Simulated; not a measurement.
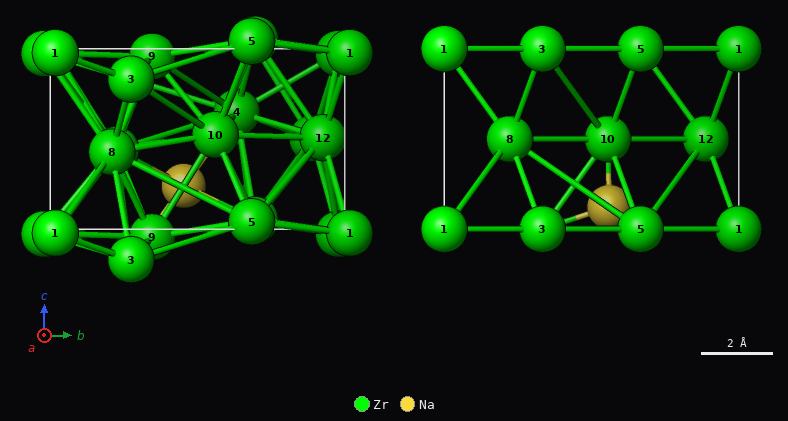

Two geometries of a defect cell of composition NaZr12, drawn at one scale. One is the start of a relaxation, the other its converged end. The picture is a ball-and-stick view of the cell of the calculation, seen along the a axis.

All numbers below come from an electronic-structure code, DFT PBE-D3(BJ), scalar-relativistic, plane waves, PAW. Set-up: plane-wave cutoff 420 eV; k-point mesh 4 × 3 × 4; occupations gaussian; smearing width 0.05 eV; no spin polarisation; atoms relaxed in a fixed cell; force threshold 0.03 eV/Å; at most 60 steps.

Q: Which geometry has the lower energy?

A: The left one is the relaxed one. It is an interstitial Na in hcp Zr. The run was meant to prepare an end point of a later path (interstitial hop) calculation, from a guessed geometry; whether the relaxed structure still is that end point isn't judged here. The Na atom moves most: 1.09 Å along [−2 −3 3]. Largest moves by element: Na 1.09 Å, Zr 1.01 Å. The cell doesn't change. Among the contacts that change: Zr–Zr 3.177 → 5.172 Å, Na–Zr 4.900 → 3.391 Å, Zr–Zr 4.531 → 3.354 Å, Na–Zr 3.803 → 2.834 Å. New near contacts form: Na–Zr (3.80 → 2.83 Å), Na–Zr (3.80 → 2.91 Å), Zr–Zr (4.53 → 3.35 Å), Zr–Zr (4.53 → 3.37 Å). Near contacts open: Zr–Zr (3.18 → 5.17 Å). Among the angles between lasting bonds that change: Zr–Na–Zr 107.0° → 179.6°, Zr–Na–Zr 177.9° → 117.7°, Zr–Na–Zr 112.0° → 78.6°. The energy falls by 10.048 eV per cell of the calculation in 16 geometry steps. The largest force component goes from 10 to 0.028 eV/Å. Cost: 4.1 min on 4 threads of Arm Neoverse V1, on a shared host, peak memory 1.1 GiB.

Limits of the set-up: the periodic images lie only 5.1 Å apart, so the values are limited by the cell's size.
